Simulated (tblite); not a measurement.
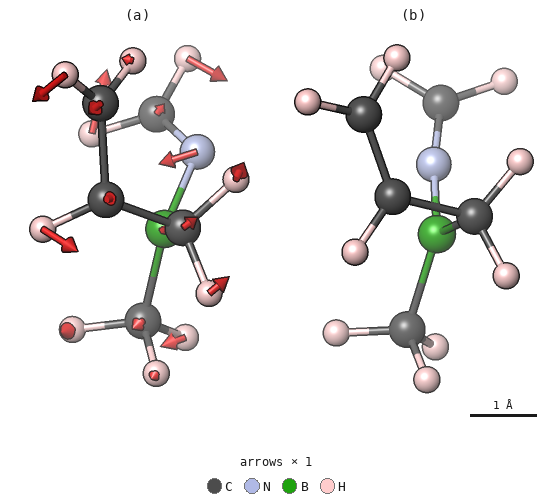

The structure of C$_{5}$H$_{10}$BN (charge +1, multiplicity 2) before (left) and after (right) a relaxation, at one scale. The red arrows give the displacements, at their true length.

Style: ball-and-stick. Shown from a free direction.

All numbers below come from GFN2-xTB geometry optimisation, gas phase (tblite). 

Describe what moved and what it gained.

Answer. An H atom moves most after the best rigid fit: 1.03 Å. By element the largest moves are H 1.03 Å, N 0.64 Å, C 0.35 Å, B 0.12 Å. Among the contacts that change: B–N 1.511 → 1.340 Å, C–C 1.494 → 1.347 Å, B–C 1.577 → 1.661 Å, C–H 1.124 → 1.085 Å. Among the angles between lasting bonds that change: C–N–B 125.9° → 172.3°, B–C–C 113.8° → 100.5°, C–C–C 114.7° → 123.4°. After 128 geometry steps the energy has fallen by 219.6 kJ/mol. Cost: 0.66 s on 1 thread of Arm Neoverse V2, on a shared host.
